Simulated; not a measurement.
# Run report: CH22O12, geometry relaxation (part 3 of 3)

CH22O12 (disordered cell, 35 atoms in the cell); DFT r2SCAN-D3(BJ), scalar-relativistic, plane waves, PAW, no spin polarisation; cutoff 500 eV, 1×1×1 k-mesh, Fermi–Dirac smearing of 0.02 eV. The run did not end well. It belongs to a series of runs on one base structure; here: start relaxed.

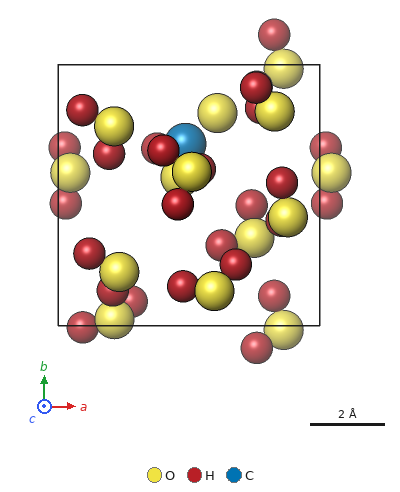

*The geometry at step 12 of the log (spheres-only view of the cell of the calculation, along the c axis).*

### Trajectory as extended XYZ, continued
```
35
Lattice="7.1335 0.0000 0.0000 0.0000 7.1335 0.0000 0.0000 0.0000 7.1335" Properties=species:S:1:pos:R:3:forces:R:3 step=9 energy=-7427.32607
O     1.6640    7.1848    2.1369   -0.5676   0.4867  -0.7393
H     1.9466    8.0007    1.6784   -0.1522  -0.7561   0.2483
H     0.8358    6.9363    1.6546    0.5753   0.4453   0.5677
O     5.3021    2.5048    2.6725   -0.1757   0.0499  -0.0072
H     5.1624    3.4230    2.3990    0.0318  -0.1966  -0.0145
H     4.4181    2.2068    2.9324    0.1809   0.0206   0.0058
O     1.6490    5.5507    5.3205   -0.1997  -0.3048   0.0566
H     1.4567    4.6631    4.9838    0.0979   0.3474   0.1149
H     0.7673    5.9613    5.3479   -0.0075  -0.0452   0.1369
O     4.2682    0.7698    6.1250    0.0286   0.2548  -0.1053
H     4.8564    1.5384    6.0067   -0.1935  -0.1533  -0.0007
H     3.4465    0.9647    5.6415    0.0686  -0.0236   0.1761
O     6.1722    2.9069    5.4746    0.0661  -0.0592  -0.0994
H     6.0738    3.8585    5.6431    0.0175   0.1743   0.0347
H     6.0203    2.8117    4.5193    0.0481  -0.0019   0.0198
O     3.7465    4.2222    7.0307   -0.3403  -0.2387  -0.0409
H     3.0440    4.8821    6.8902    0.0842  -0.0641  -0.0543
H     3.2738    3.3751    6.9664    0.2117   0.3485   0.0490
O     1.5601    1.4830    5.2867   -0.7948   0.0356  -0.5996
H     0.8246    2.0651    5.5722    0.3196  -0.3150  -0.1780
H     1.1954    1.0621    4.4773    0.5354   0.2189   0.6289
O     6.0333    5.8311    5.2990   -0.0659  -0.1049  -0.2025
H     5.5049    6.4958    5.7758   -0.1191   0.0760   0.1889
H     5.6299    5.8680    4.4113    0.0337   0.0194   0.1245
O     6.0610    0.0728    1.2121   -0.1598  -0.2400   0.0931
H     5.8818    0.9729    1.5180    0.0355  -0.0566   0.0191
H     5.2450   -0.3924    1.4611    0.2711   0.0621  -0.0846
O     0.5221    3.9789    1.8517   -0.2358   0.0640  -0.1640
H     0.0371    4.6801    1.3943    0.1695  -0.0953   0.0219
H     0.0516    3.1699    1.6171    0.1128   0.1211   0.0394
O     3.4145    4.0127    4.2069   -0.0773   0.2312  -0.2406
C     3.3931    4.9857    3.2906    0.2305  -0.3589  -0.1383
O     4.2618    5.8234    3.1755   -0.0181   0.0695  -0.0807
H     4.0089    4.2613    4.9466   -0.0132  -0.0911   0.1550
H     2.5598    4.8595    2.5904    0.0009   0.0804   0.0702
35
Lattice="7.1335 0.0000 0.0000 0.0000 7.1335 0.0000 0.0000 0.0000 7.1335" Properties=species:S:1:pos:R:3:forces:R:3 step=10 energy=-7427.54305
O     1.6062    7.2596    2.2208    0.3588   1.1519  -1.0237
H     2.0073    7.9504    1.6212   -0.6625  -1.2934   0.9116
H     0.7513    7.0465    1.7906    0.1901   0.2082   0.2206
O     5.3128    2.4640    2.6661   -0.1309  -0.0083   0.0014
H     5.1698    3.3699    2.3611    0.0649  -0.1078  -0.0324
H     4.4359    2.1778    2.9564    0.1050  -0.0155   0.0098
O     1.6240    5.5283    5.4347   -0.1721  -0.4650  -0.0909
H     1.4577    4.6795    4.9907    0.1311   0.4566   0.2403
H     0.7398    5.9332    5.4542   -0.0178  -0.0250   0.1212
O     4.2588    0.8011    6.1487   -0.0466   0.1590  -0.0550
H     4.8342    1.5695    5.9928   -0.1050  -0.0729   0.0031
H     3.4138    0.9840    5.7015    0.0583   0.0037   0.1200
O     6.1913    2.9246    5.4545    0.0419  -0.1235  -0.1276
H     6.0935    3.8762    5.6250   -0.0007   0.1728   0.0203
H     6.0405    2.8288    4.4987    0.0464   0.0115   0.0387
O     3.7263    4.2401    7.0100   -0.2176  -0.1090  -0.0496
H     3.0128    4.8819    6.8360    0.0318  -0.0713  -0.0414
H     3.2696    3.3864    6.9854    0.1129   0.2072   0.0165
O     1.5777    1.4964    5.2503   -0.4754  -0.0849  -0.4441
H     0.7948    2.0281    5.4896    0.2161  -0.1424  -0.0878
H     1.2963    1.0222    4.4434    0.3530   0.1910   0.3889
O     5.9993    5.8264    5.3278   -0.0583  -0.0373  -0.1036
H     5.4719    6.4831    5.8181   -0.0639   0.0474   0.1454
H     5.6126    5.8901    4.4361    0.0220  -0.0092   0.0506
O     6.0841    0.0128    1.2224   -0.0090  -0.0807   0.0432
H     5.8984    0.9156    1.5183   -0.0081  -0.0458  -0.0087
H     5.2749   -0.4553    1.4759    0.1514  -0.0301   0.0051
O     0.4980    4.0187    1.8529   -0.3913   0.4346  -0.4027
H     0.0769    4.7012    1.2958    0.3516  -0.3520   0.2969
H     0.0703    3.1986    1.5857    0.0998   0.0184   0.0151
O     3.4086    4.0230    4.1763   -0.0839   0.1217  -0.1896
C     3.4291    4.9668    3.2368   -0.0773   0.1075   0.1569
O     4.2910    5.8152    3.1443    0.0444  -0.0416  -0.1744
H     3.9814    4.2700    4.9366    0.0096  -0.0900   0.0809
H     2.5777    4.8762    2.5508    0.1304  -0.0846  -0.0536
35
Lattice="7.1335 0.0000 0.0000 0.0000 7.1335 0.0000 0.0000 0.0000 7.1335" Properties=species:S:1:pos:R:3:forces:R:3 step=11 energy=-7427.76661
O     1.5709    7.2476    2.4102    0.3280   0.9266  -0.7982
H     1.9894    7.8992    1.7935   -0.5273  -0.9824   0.7568
H     0.7105    7.0449    1.9864    0.0717   0.1223   0.1604
O     5.3433    2.4344    2.6460   -0.1441   0.0152   0.0095
H     5.2280    3.3289    2.2987    0.0693  -0.0988  -0.0161
H     4.4590    2.1797    2.9435    0.1109   0.0068  -0.0086
O     1.5686    5.4922    5.5142   -0.1480  -0.4400  -0.0797
H     1.3959    4.6755    5.0174    0.1246   0.4040   0.2253
H     0.6941    5.9171    5.5414   -0.0128  -0.0077   0.0854
O     4.2643    0.8845    6.2020    0.0154   0.2119  -0.0677
H     4.8454    1.6311    5.9695   -0.1373  -0.1309   0.0268
H     3.4193    1.0293    5.7391    0.0409   0.0228   0.0953
O     6.2404    2.9444    5.3931    0.0381  -0.0365  -0.0955
H     6.1198    3.8923    5.5785   -0.0236   0.0946   0.0181
H     6.0851    2.8554    4.4374    0.0180  -0.0056   0.0258
O     3.6652    4.2202    6.9697   -0.2122  -0.1025  -0.0728
H     2.9260    4.8291    6.7728    0.0358  -0.0648  -0.0050
H     3.2427    3.3493    6.9758    0.1147   0.1659  -0.0033
O     1.6252    1.4629    5.1645   -0.4366  -0.0228  -0.3692
H     0.8284    1.9893    5.3677    0.2830  -0.1669  -0.0793
H     1.3985    0.9813    4.3432    0.2602   0.1565   0.3260
O     5.9463    5.8428    5.3908   -0.0743   0.0056  -0.0940
H     5.4314    6.4980    5.8987   -0.0141  -0.0019   0.0932
H     5.5631    5.9262    4.4993    0.0290  -0.0099   0.0766
O     6.1212   -0.0717    1.2835   -0.0714  -0.0566   0.1044
H     5.9112    0.8489    1.5057   -0.0179  -0.1269  -0.0543
H     5.3496   -0.5497    1.6334    0.2166   0.0734  -0.0160
O     0.4640    4.1188    1.7812   -0.4607   0.2360  -0.4665
H     0.0980    4.8010    1.1853    0.3144  -0.3353   0.3160
H     0.1224    3.2871    1.4270    0.1617   0.1886   0.0430
O     3.3611    4.0490    4.1381   -0.0662   0.1404  -0.1525
C     3.4421    4.9773    3.1928   -0.1097  -0.0297  -0.0325
O     4.3125    5.8220    3.1361    0.0293  -0.0062  -0.0962
H     3.9088    4.2817    4.9234    0.0064  -0.0911   0.0927
H     2.6367    4.8708    2.4498    0.1883  -0.0518   0.0545
35
Lattice="7.1335 0.0000 0.0000 0.0000 7.1335 0.0000 0.0000 0.0000 7.1335" Properties=species:S:1:pos:R:3:forces:R:3 step=12 energy=-7427.87255
O     1.5299    7.3128    2.5229    0.4504   0.5427  -0.9504
H     2.0016    7.7926    1.8005   -0.5019  -0.6469   0.8940
H     0.6658    7.0892    2.1171   -0.0463   0.0767   0.1126
O     5.3511    2.4005    2.6383   -0.2501   0.0492   0.0404
H     5.2791    3.2863    2.2541    0.1724  -0.1279   0.0040
H     4.4579    2.1941    2.9480    0.1326   0.0082  -0.0542
O     1.5217    5.4469    5.6307   -0.2002  -0.4714  -0.2150
H     1.3829    4.6976    5.0238    0.1303   0.4306   0.3736
H     0.6545    5.8891    5.6304   -0.0164  -0.0081   0.0629
O     4.2607    0.9481    6.2423    0.0927   0.2839  -0.0715
H     4.8452    1.6726    5.9472   -0.1616  -0.1954   0.0883
H     3.4073    1.0767    5.7898   -0.0001   0.0149   0.0208
O     6.2663    2.9628    5.3571   -0.0415   0.0541  -0.0188
H     6.1069    3.9055    5.5523    0.0184  -0.0202  -0.0012
H     6.0930    2.8687    4.4050    0.0302  -0.0107  -0.0359
O     3.6438    4.2051    6.9307   -0.2663  -0.0628  -0.0227
H     2.8679    4.7859    6.7840    0.1311  -0.1096  -0.0854
H     3.2616    3.3166    6.9511    0.1181   0.1073  -0.0099
O     1.6620    1.4686    5.1186   -0.2701  -0.0173  -0.1385
H     0.8467    1.9723    5.2927    0.2523  -0.1182  -0.0713
H     1.4843    0.9639    4.3007    0.1422   0.1763   0.1690
O     5.9069    5.8516    5.4329   -0.0747   0.0663  -0.0626
H     5.3985    6.5041    5.9528    0.0332  -0.0597   0.0341
H     5.5323    5.9485    4.5396    0.0247  -0.0051   0.0863
O     6.1524   -0.1144    1.3119   -0.2452   0.0919   0.2142
H     5.8935    0.8160    1.4508    0.0338  -0.3881  -0.0481
H     5.4177   -0.6052    1.7327    0.3597   0.2169  -0.1357
O     0.3242    4.1790    1.8114   -0.6399  -0.8047  -2.5283
H     0.1705    4.8669    1.1049    0.2659  -0.6797   1.1094
H     0.2024    3.3402    1.2571    0.3572   1.5903   1.2885
O     3.3320    4.0580    4.1113   -0.1221   0.1858  -0.1466
C     3.4651    4.9663    3.1567    0.0260  -0.0431  -0.0870
O     4.3417    5.8081    3.1225   -0.1154  -0.0639  -0.0462
H     3.8622    4.2760    4.9152   -0.0150  -0.0418   0.1137
H     2.6991    4.8400    2.3725    0.1935  -0.0203   0.1190
35
Lattice="7.1335 0.0000 0.0000 0.0000 7.1335 0.0000 0.0000 0.0000 7.1335" Properties=species:S:1:pos:R:3:forces:R:3 step=13 energy=-7428.11385
O     1.5397    7.2339    2.5924    0.2770   0.3188  -0.5431
H     2.0327    7.6854    1.8812   -0.2993  -0.3841   0.5167
H     0.6573    7.0689    2.1932   -0.0118   0.0282   0.0586
O     5.3792    2.4203    2.6576   -0.2587   0.0838   0.0465
H     5.4173    3.3017    2.2533    0.1741  -0.1512   0.0088
H     4.4539    2.2921    2.9129    0.1956   0.0306  -0.0743
O     1.4322    5.3893    5.7508   -0.1288  -0.3766  -0.1818
H     1.3328    4.6847    5.0891    0.0879   0.3292   0.2926
H     0.5737    5.8482    5.7136   -0.0377   0.0057   0.0533
O     4.2455    1.0233    6.3057    0.0770   0.2320  -0.0554
H     4.8513    1.7143    5.9778   -0.1159  -0.1484   0.0677
H     3.4101    1.1301    5.8133   -0.0071   0.0006   0.0255
O     6.2790    2.9736    5.3561   -0.0355   0.0834  -0.0018
H     6.0869    3.9102    5.5505    0.0185  -0.0584   0.0096
H     6.0905    2.8651    4.4078    0.0003  -0.0200  -0.0370
O     3.6024    4.1576    6.8899   -0.2375  -0.0760  -0.0636
H     2.7863    4.6901    6.7793    0.1199  -0.0907  -0.0447
H     3.2908    3.2408    6.9121    0.1089   0.1319   0.0064
O     1.7127    1.4796    5.0766   -0.1690   0.0193  -0.0647
H     0.8961    1.9799    5.2409    0.1889  -0.0926  -0.0341
H     1.5464    0.9630    4.2640    0.0804   0.0983   0.0962
O     5.8585    5.8803    5.4917   -0.0363   0.0742  -0.0183
H     5.3610    6.5356    6.0175    0.0317  -0.0600   0.0122
H     5.4928    5.9852    4.5968   -0.0022  -0.0084   0.0572
O     6.2097   -0.1245    1.3502   -0.1875   0.0831   0.1446
H     5.9228    0.7973    1.4699    0.0227  -0.2406  -0.0318
H     5.4970   -0.6272    1.7898    0.2466   0.1407  -0.0922
O     0.2434    4.2016    1.6298   -0.3828  -0.4923  -1.5553
H     0.1375    4.9128    0.9560    0.1455  -0.4717   0.6788
H     0.1748    3.3880    1.0678    0.2007   1.0031   0.7484
O     3.2742    4.1073    4.0897   -0.0944   0.1032  -0.0761
C     3.5151    4.9629    3.1154   -0.1900  -0.0380  -0.1801
O     4.4021    5.7936    3.1231   -0.0313  -0.0021  -0.0675
H     3.7659    4.3149    4.9238   -0.0137  -0.0509   0.1369
H     2.8170    4.8109    2.2703    0.2634  -0.0042   0.1631
35
Lattice="7.1335 0.0000 0.0000 0.0000 7.1335 0.0000 0.0000 0.0000 7.1335" Properties=species:S:1:pos:R:3:forces:R:3 step=14 energy=-7428.28734
O     1.5404    7.2213    2.6174    0.0685   0.0286  -0.1964
H     2.0679    7.5797    1.8920   -0.0778  -0.1262   0.1800
H     0.6527    7.0751    2.2181    0.0138   0.0695   0.0474
O     5.4035    2.3978    2.6951   -0.6416   0.6196  -0.1905
H     5.6014    3.2398    2.2182    0.0057  -0.5741   0.3090
H     4.4375    2.3969    2.8575    0.7627   0.0158  -0.1513
O     1.3541    5.3385    5.8592   -0.1266  -0.3398  -0.2950
H     1.3178    4.7197    5.1088    0.0678   0.3016   0.3951
H     0.5067    5.8171    5.7871   -0.0409   0.0097   0.0494
O     4.2330    1.0849    6.3636   -0.0124   0.1446  -0.0682
H     4.8515    1.7319    5.9781   -0.0581  -0.0739   0.0823
H     3.4048    1.1557    5.8493    0.0339   0.0176   0.0466
O     6.2797    2.9771    5.3607   -0.0313   0.0348   0.0019
H     6.0728    3.9080    5.5592    0.0071  -0.0443   0.0226
H     6.0684    2.8594    4.4170   -0.0059  -0.0338  -0.0375
O     3.5914    4.1527    6.8356   -0.3108  -0.1552   0.0047
H     2.7410    4.6375    6.7707    0.1492  -0.0749  -0.0363
H     3.3415    3.2181    6.9262    0.1603   0.2220  -0.0742
O     1.7511    1.4943    5.0717   -0.0176  -0.0423  -0.0380
H     0.9300    1.9768    5.2430    0.0364  -0.0003  -0.0229
H     1.5942    0.9847    4.2544    0.0326   0.0584   0.0466
O     5.8319    5.9061    5.5200   -0.0387   0.0734  -0.0080
H     5.3373    6.5522    6.0571    0.0327  -0.0321   0.0197
H     5.4518    6.0038    4.6308    0.0014   0.0051   0.0261
O     6.2373   -0.1150    1.3688    0.0188  -0.0690  -0.0044
H     5.9142    0.7904    1.4789   -0.0101   0.0262   0.0323
H     5.5495   -0.6373    1.8139    0.0591  -0.0092  -0.0033
O     0.1105    4.1661    1.5191    0.0145  -0.0303  -0.8668
H     0.1605    4.9328    0.9120   -0.1024  -0.3866   0.4461
H     0.2303    3.4168    0.9085    0.0009   0.3860   0.3029
O     3.2021    4.1522    4.0809   -0.1212   0.2343  -0.1907
C     3.5162    4.9715    3.0946    0.1939  -0.3482  -0.3136
O     4.4235    5.7815    3.1189   -0.2229   0.0147   0.0138
H     3.6744    4.3414    4.9353   -0.0271  -0.0507   0.1198
H     2.9080    4.7612    2.1881    0.1847   0.1311   0.3526
35
Lattice="7.1335 0.0000 0.0000 0.0000 7.1335 0.0000 0.0000 0.0000 7.1335" Properties=species:S:1:pos:R:3:forces:R:3 step=15 energy=-7428.41385
O     1.5590    7.1688    2.6392    0.0204   0.0015  -0.0996
H     2.1043    7.5019    1.9175   -0.0354  -0.0694   0.0973
H     0.6684    7.0536    2.2364    0.0363   0.0282   0.0354
O     5.4794    2.4018    2.7057   -0.4755   0.4308  -0.0985
H     5.7341    3.2130    2.2055    0.0419  -0.3895   0.1766
H     4.5133    2.4381    2.8240    0.5326  -0.0275  -0.1096
O     1.2962    5.3276    5.8916   -0.0797  -0.2380  -0.2290
H     1.2801    4.7443    5.1168    0.0431   0.2107   0.2638
H     0.4488    5.8089    5.8237   -0.0380   0.0121   0.0289
O     4.2097    1.1623    6.4256   -0.0127   0.1261  -0.0540
H     4.8511    1.7744    6.0208   -0.0462  -0.0517   0.0637
H     3.3987    1.2149    5.8814    0.0285  -0.0050   0.0403
O     6.2612    2.9887    5.3771   -0.0196   0.0459   0.0195
H     6.0366    3.9154    5.5730    0.0095  -0.0443   0.0182
H     6.0648    2.8645    4.4298   -0.0130  -0.0392  -0.0447
O     3.5533    4.1704    6.8103   -0.2384  -0.1346  -0.0341
H     2.6796    4.6126    6.7639    0.1203  -0.0343  -0.0217
H     3.3617    3.2234    6.9107    0.1293   0.1681  -0.0480
O     1.7767    1.5020    5.0567   -0.0030  -0.0274  -0.0220
H     0.9557    1.9858    5.2184    0.0170  -0.0076  -0.0161
H     1.6253    0.9797    4.2466    0.0152   0.0350   0.0263
O     5.7987    5.9444    5.5739   -0.0263   0.0896   0.0032
H     5.3173    6.5907    6.1211    0.0292  -0.0444   0.0161
H     5.4106    6.0447    4.6887   -0.0039  -0.0060   0.0167
O     6.2546   -0.1417    1.3867    0.0135  -0.0432  -0.0209
H     5.9435    0.7673    1.5082   -0.0044   0.0198   0.0367
H     5.5694   -0.6605    1.8409    0.0443   0.0122   0.0228
O     0.0417    4.0960    1.3817   -0.0021   0.0649  -0.5894
H     0.0607    4.9147    0.8513   -0.0635  -0.3172   0.3244
H     0.1930    3.4105    0.7121   -0.0141   0.2510   0.1770
O     3.1819    4.1661    4.0619   -0.0782   0.1093  -0.1330
C     3.5669    4.9531    3.0798    0.0118  -0.2365  -0.1741
O     4.4557    5.7793    3.1448   -0.0324   0.0706   0.0054
H     3.6136    4.3495    4.9423   -0.0197  -0.0193   0.1144
H     3.0231    4.7250    2.1421    0.1133   0.0590   0.2081
```

The run was set up as follows.

### Input
```yaml
crystal:
  lattice:
    - [7.133492, 0.0, 0.0]
    - [0.0, 7.133492, 0.0]
    - [0.0, 0.0, 7.133492]
  atoms:
    - { symbol: O, position: [0.2325062, 0.9776452, 0.3152513] }
    - { symbol: H, position: [0.2450285, 1.0934744, 0.2455218] }
    - { symbol: H, position: [0.1983303, 0.8860904, 0.2209902] }
    - { symbol: O, position: [0.721607, 0.4173766, 0.418592] }
    - { symbol: H, position: [0.6758597, 0.5451944, 0.4208765] }
    - { symbol: H, position: [0.6219716, 0.3479081, 0.3579098] }
    - { symbol: O, position: [0.252123, 0.8088909, 0.6862586] }
    - { symbol: H, position: [0.2605947, 0.6735411, 0.6928993] }
    - { symbol: H, position: [0.1241641, 0.8319123, 0.6471184] }
    - { symbol: O, position: [0.6006186, 0.0959728, 0.8109725] }
    - { symbol: H, position: [0.7270015, 0.1454769, 0.8144539] }
    - { symbol: H, position: [0.5219427, 0.2066191, 0.8126821] }
    - { symbol: O, position: [0.8389455, 0.4248677, 0.7661398] }
    - { symbol: H, position: [0.7362374, 0.5086617, 0.7367282] }
    - { symbol: H, position: [0.8596102, 0.3564514, 0.6506946] }
    - { symbol: O, position: [0.5056983, 0.5580742, 1.0218689] }
    - { symbol: H, position: [0.4858874, 0.6623435, 0.9371879] }
    - { symbol: H, position: [0.4845953, 0.4484861, 0.9445349] }
    - { symbol: O, position: [0.1804413, 0.1685348, 0.7417782] }
    - { symbol: H, position: [0.2074064, 0.2842472, 0.807497] }
    - { symbol: H, position: [0.0710171, 0.1979744, 0.666978] }
    - { symbol: O, position: [0.8550657, 0.8213293, 0.7435201] }
    - { symbol: H, position: [0.8435763, 0.9539625, 0.7168397] }
    - { symbol: H, position: [0.7946224, 0.7612097, 0.6378429] }
    - { symbol: O, position: [0.8232373, 0.0480198, 0.1460961] }
    - { symbol: H, position: [0.8234591, 0.1797495, 0.1789999] }
    - { symbol: H, position: [0.7306654, -0.0064308, 0.2291684] }
    - { symbol: O, position: [0.0275455, 0.5114965, 0.3098897] }
    - { symbol: H, position: [0.0171484, 0.6298444, 0.2441547] }
    - { symbol: H, position: [0.034006, 0.4191892, 0.2105265] }
    - { symbol: O, position: [0.4700092, 0.5583192, 0.6041486] }
    - { symbol: C, position: [0.453865, 0.7106744, 0.4929368] }
    - { symbol: O, position: [0.5220383, 0.8629704, 0.5252684] }
    - { symbol: H, position: [0.5459188, 0.5976916, 0.7117101] }
    - { symbol: H, position: [0.3697544, 0.6750279, 0.3693694] }
basis:
  ecutwfc: 500.0
kpoints:
  mp_grid: { grid: [1, 1, 1] }
hamiltonian:
  xc: r2scan
  dispersion: d3bj
scf:
  occupations: { method: fermi_dirac, width: 0.02 }
  lower_state_search: "off"
relax:
  f_tol: 0.3
  max_steps: 15
  adjacent_minimum: "off"
output:
  write_density: true
  write_potential: true
  elf: true
  volumetric_format: npy
```

Launch command:
```bash
dft run input.yaml --threads 1 --pin off --max-ram 3072MiB --backend cpu --events-out ev --progress --plain --runs-dir out
```

### What the run reported

```json
{"quantity": "outcome", "value": "not converged"}
{"quantity": "hardware", "value": "1 thread of Intel Xeon (Sapphire Rapids), 64 GiB of memory available, shared host"}
{"quantity": "wall time", "value": "5.1 min"}
{"quantity": "peak memory", "value": "1.1 GiB"}
```

### What went wrong

The run did not converge: “geometry relaxation did not converge after 15 steps: max|allowed force component| = 5.89e-1 eV/Å (threshold 3.0e-1). Raise `relax.max_steps` over both its present limit and 15, loosen `relax.f_tol`, or start from a geometry closer to equilibrium …” Its last values aren't those of a finished run. Notes on the run: the dispersion correction has no parameters fitted for this combination and takes those fitted for r2SCAN with other terms.
